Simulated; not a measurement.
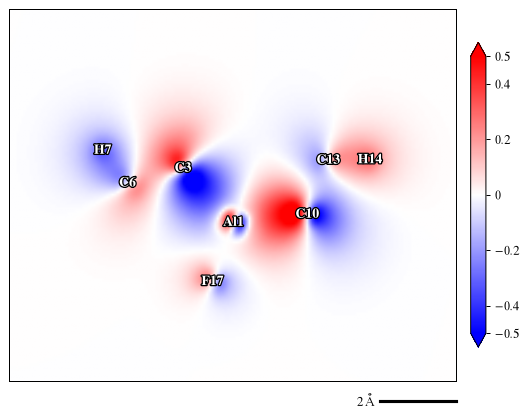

C₄H₁₀AlF···H₂. The HOMO on the plane of atoms C10, C13 and H14 (values in Å⁻³ᐟ²; the overall sign is arbitrary).

Computed with RHF/def2-SVP.

```xyz
18

Al    0.1315   -0.6094   -0.4074
H    -0.4379    1.5042    2.8000
C     1.8301    0.1029   -1.0948
H     2.1082   -0.5134   -1.9618
H     1.6329    1.0943   -1.5242
C     3.0103    0.1791   -0.1154
H     3.9126    0.5644   -0.5971
H     2.7895    0.8343    0.7311
H     3.2546   -0.8018    0.2992
C    -1.6018   -0.6092   -1.3341
H    -1.9126   -1.6565   -1.4419
H    -2.3407   -0.1790   -0.6463
C    -1.6786    0.0987   -2.6942
H    -2.6790    0.0369   -3.1293
H    -1.4291    1.1598   -2.6141
H    -0.9860   -0.3368   -3.4190
F     0.1509   -1.3139    1.1014
H    -0.3058    0.7734    2.7169
```

Question: Where does this orbital lie, and at what energy?

Answer: Its weight (Hirshfeld) is mainly on C3 (about 25 %), C10 (about 25 %) and Al1 (about 20 %). Its energy is −10.34 eV.

The run behind this (18 atoms in its input) took 37 s of wall time on 4 threads of Intel Xeon 6975P-C (Granite Rapids), with a peak memory of 0.43 GiB. The host was shared, so the time is rough. The program was a development build.
